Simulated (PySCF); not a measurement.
BCl (charge +1, doublet)

```xyz
2

B     0.0000    0.0000   -1.2192
Cl    0.0000    0.0000    0.3838
```

Computed with PySCF, PBE0/6-311G(d,p), non-relativistic, at a bond length of 1.603 Å.

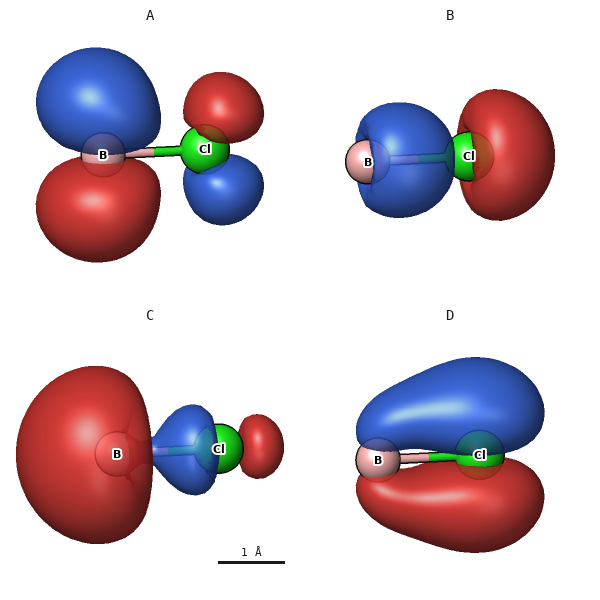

Figure 1. Four frontier β-spin orbitals, each drawn at the value that holds 80 % of its norm (red and blue are the two phases), in no order; of a degenerate pair one member is drawn.

Name the orbitals and rank them from lowest to highest energy.

Answer. Orbital B: σ, occupied in this spin, −22.21 eV; mainly on Cl (70 %).
Orbital D: π, occupied in this spin, −18.89 eV; mainly on Cl (85 %).
Orbital C: σ, empty in this spin, −11.73 eV; mainly on B (95 %).
Orbital A: π, empty in this spin, −8.85 eV; mainly on B (85 %).

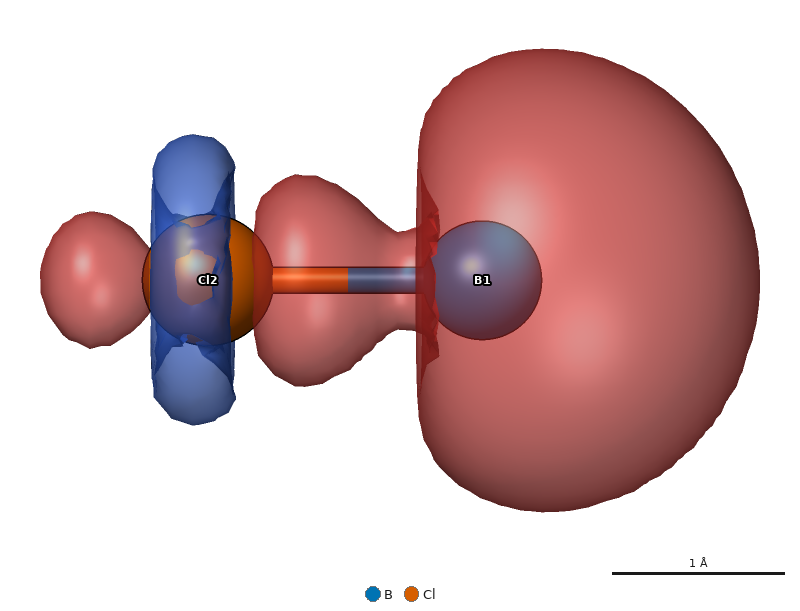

Figure 2. Isosurfaces of the spin density (α minus β) at +0.02 (red) and −0.02 e/Å³ (blue), seen from one side.

Describe the spin distribution.

Answer. The unpaired spin (1 electron) lies mostly on B1 (about 1.0), in electrons by Hirshfeld's partition.

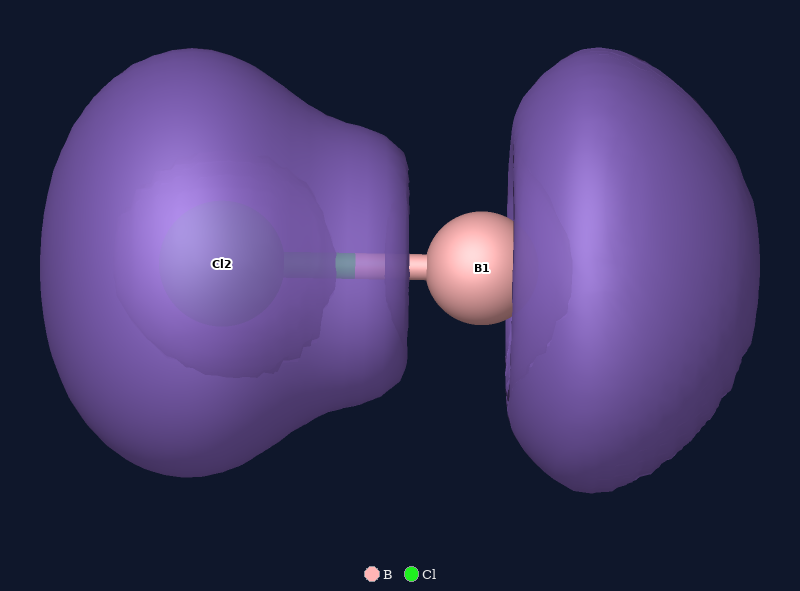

Figure 3. Isosurface of the electron localisation function at 0.75 (purple), seen from one side. Core shells and regions of very low density are left out.

Describe the localisation domains.

Answer. At this value the surface marks out one region on Cl in which the atom's valence shell and bonds are merged and one lobe on B, pointing away from the bonds (non-bonding electrons). Along the contacts the grid gives the following. B–Cl (1.60 Å): the ELF peaks at about 0.85 between the atoms (a short, strongly polar bond).
